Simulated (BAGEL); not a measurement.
# SiH (SMILES [SiH]): ROHF/def2-TZVPPD (density fitting with qzvpp-jkfit)

Aim: the vertical doublet–quartet gap of SiH at ROHF/def2-TZVPPD (density fitting with qzvpp-jkfit), from 2 runs. 

The results are computed with BAGEL 1.2.2.

## Step 1: Starting point

SiH has 2 atoms, charge 0, and is taken as a doublet. SMILES: `[SiH]`. Geometry: relaxed at GFN2-xTB.

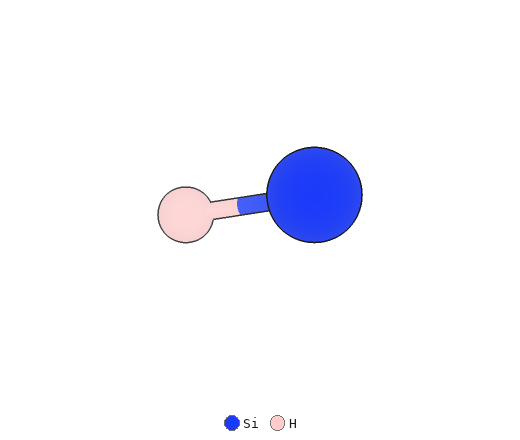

Viewed from a chosen angle; silicon blue, hydrogen pink.

## Step 2: The energy at ROHF/def2-TZVPPD (density fitting with qzvpp-jkfit)

Contents of input.json:

```json
{ "bagel": [

{
  "title": "molecule",
  "basis": "def2-tzvppd.json",
  "df_basis": "qzvpp-jkfit",
  "angstrom": "true",
  "geometry": [
    { "atom": "Si", "xyz": [    0.000000,    0.000000,    0.000000 ] },
    { "atom": "H", "xyz": [    0.000000,    0.000000,    1.516560 ] }
  ]
},
{ "title": "rohf", "nopen": 1 },
{ "title": "print", "file": "orbitals.molden", "orbitals": "true" }

]}
```

The basis set def2-TZVPPD is read from a file made from the Basis Set Exchange's data (not shown).

On the command line:

```console
BAGEL_NUM_THREADS=1 BAGEL input.json > input.out
```

Log:

```text
* using 1 threads per process

  ===============================================================
  ===============================================================

  *** Geometry ***

  { "atom" : "Si", "xyz" : [      0.000000,      0.000000,      0.000000 ] },
  { "atom" : "H", "xyz" : [      0.000000,      0.000000,      2.865883 ] },

  Number of auxiliary basis functions:      146

  Since a DF basis is specified, we compute 2- and 3-index integrals:
    o Being stored without compression. Storage requirement is 0.005 GB

  Number of basis functions:       65
  Number of electrons      :       15

    * METHOD: MOLECULE                             0.02

  *** Open-shell HF ***

  === Nuclear Repulsion ===
     4.8850562783

      * DIIS with orbital gradients will be used.

  === ROHF iteration (def2-tzvppd.json) ===
      0       -289.41256006          0.01228102           0.01
      1       -289.42759816          0.00380942           0.01
      2       -289.42914037          0.00126539           0.01
      3       -289.42939225          0.00022084           0.01
      4       -289.42939873          0.00008194           0.01
      5       -289.42939993          0.00001887           0.01
      6       -289.42939981          0.00000495           0.01
      7       -289.42939982          0.00000147           0.01
      8       -289.42939982          0.00000020           0.01
      9       -289.42939983          0.00000003           0.01
     10       -289.42939983          0.00000001           0.01
    * SCF iteration converged.

    * S^2 (ROHF) is 0.7500

    * Permanent dipole moment:
           (    0.000000,     0.000000,    -0.098646) a.u.

    * METHOD: ROHF                                 0.12

    * METHOD: PRINT                                0.01

  ===============================================================
```

Wall time 0.3 s (1 thread of Arm Neoverse V2, shared host).

## Step 3: The quartet, same level

Contents of hf.json:

```json
{ "bagel": [

{
  "title": "molecule",
  "basis": "def2-tzvppd.json",
  "df_basis": "qzvpp-jkfit",
  "angstrom": true,
  "geometry": [
    { "atom": "Si", "xyz": [       0.000000,       0.000000,       0.000000 ] },
    { "atom": "H", "xyz": [       0.000000,       0.000000,       1.516560 ] }
  ]
},

{ "title": "rohf", "nopen": 3 },

{ "title": "print", "file": "orbitals.molden", "orbitals": true }

]}
```

The basis set def2-TZVPPD is read from a file made from the Basis Set Exchange's data (not shown).

On the command line:

```console
BAGEL_NUM_THREADS=1 BAGEL hf.json > hf.out
```

Log:

```text
* using 1 threads per process

  ===============================================================
  ===============================================================

  *** Geometry ***

  { "atom" : "Si", "xyz" : [      0.000000,      0.000000,      0.000000 ] },
  { "atom" : "H", "xyz" : [      0.000000,      0.000000,      2.865883 ] },

  Number of auxiliary basis functions:      146

  Since a DF basis is specified, we compute 2- and 3-index integrals:
    o Being stored without compression. Storage requirement is 0.005 GB

  Number of basis functions:       65
  Number of electrons      :       15

    * METHOD: MOLECULE                             0.02

  *** Open-shell HF ***

  === Nuclear Repulsion ===
     4.8850562783

      * DIIS with orbital gradients will be used.

  === ROHF iteration (def2-tzvppd.json) ===
      0       -289.35892521          0.01248155           0.01
      1       -289.38326079          0.00575357           0.01
      2       -289.39014802          0.00398977           0.01
      3       -289.39518064          0.00214339           0.01
      4       -289.39677167          0.00057741           0.01
      5       -289.39700630          0.00014233           0.01
      6       -289.39703196          0.00004218           0.01
      7       -289.39703830          0.00001426           0.01
      8       -289.39703836          0.00000173           0.01
      9       -289.39703875          0.00000051           0.01
     10       -289.39703875          0.00000027           0.01
     11       -289.39703875          0.00000003           0.01
     12       -289.39703872          0.00000001           0.01
    * SCF iteration converged.

    * S^2 (ROHF) is 3.7500

    * Permanent dipole moment:
           (    0.000000,     0.000000,     0.064164) a.u.

    * METHOD: ROHF                                 0.14

    * METHOD: PRINT                                0.01

  ===============================================================
```

Run time: 0.32 s. Hardware: 1 thread of Arm Neoverse V2, shared host.

## Step 4: Outcome

Level: ROHF/def2-TZVPPD (density fitting with qzvpp-jkfit).

| quantity | value |
| --- | --- |
| doublet: total energy | -289.42940 Eh |
| doublet: dipole moment | 0.25 D |
| doublet: ⟨S²⟩ | 0.750 |
| quartet: total energy | -289.39704 Eh |
| quartet: dipole moment | 0.16 D |
| quartet: ⟨S²⟩ | 3.750 |
| vertical energy of the quartet above the doublet | 0.881 eV |

**Reading.** At this shape the quartet lies 0.88 eV (20.3 kcal/mol) above the doublet.
